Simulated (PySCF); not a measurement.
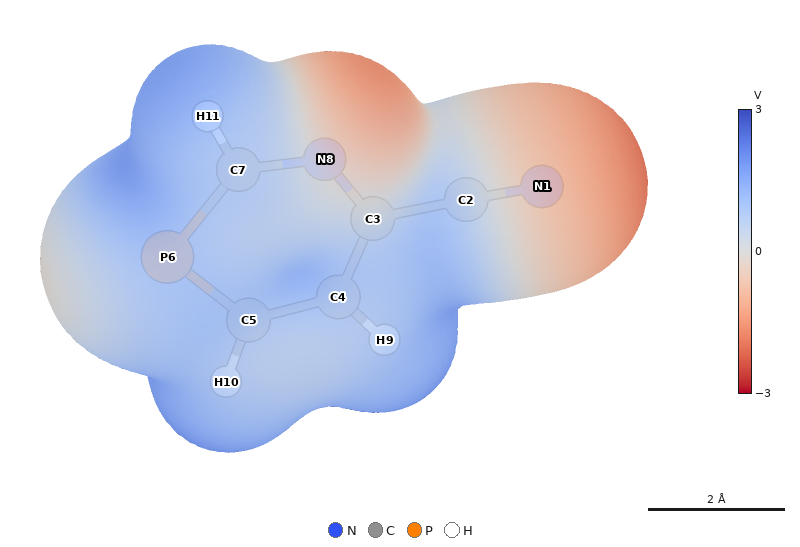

The picture shows: C₅H₃N₂P (SMILES N#Cc1ccpcn1). The molecular electrostatic potential painted on the density surface at 0.004 e/bohr³, seen at a tilt; the colour scale runs from red (negative) to blue (positive).

Geometry: GFN2-xTB.

All numbers below come from PySCF 2.14.0, PBE0/pcSseg-1, SCF density, gas phase, non-relativistic.

```
atom    x (Å)    y (Å)    z (Å)
   N   3.3459  -0.5909  -0.0716
   C   2.2373  -0.3021  -0.0544
   C   0.8505   0.0072  -0.0301
   C  -0.0651  -1.0473   0.0689
   C  -1.4242  -0.8311   0.0987
   P  -2.1729   0.7387   0.0174
   C  -0.7090   1.6997  -0.0921
   N   0.5296   1.2959  -0.1041
   H   0.3216  -2.0563   0.1226
   H  -2.0818  -1.6889   0.1778
   H  -0.8265   2.7777  -0.1592
```

**Where is the surface potential most negative and most positive?**

The most negative region (about −1.9 V) lies over N1, the most positive (about +2.0 V) over H9 and H10. N1 is a likely acceptor of a hydrogen bond.

**What dipole moment does the calculation give?**

Its dipole moment is 4.35 D.

The PBE0/pcSseg-1 NMR shielding run behind this (11 atoms in its input) needed 61 s of wall time on one thread (processor not recorded).
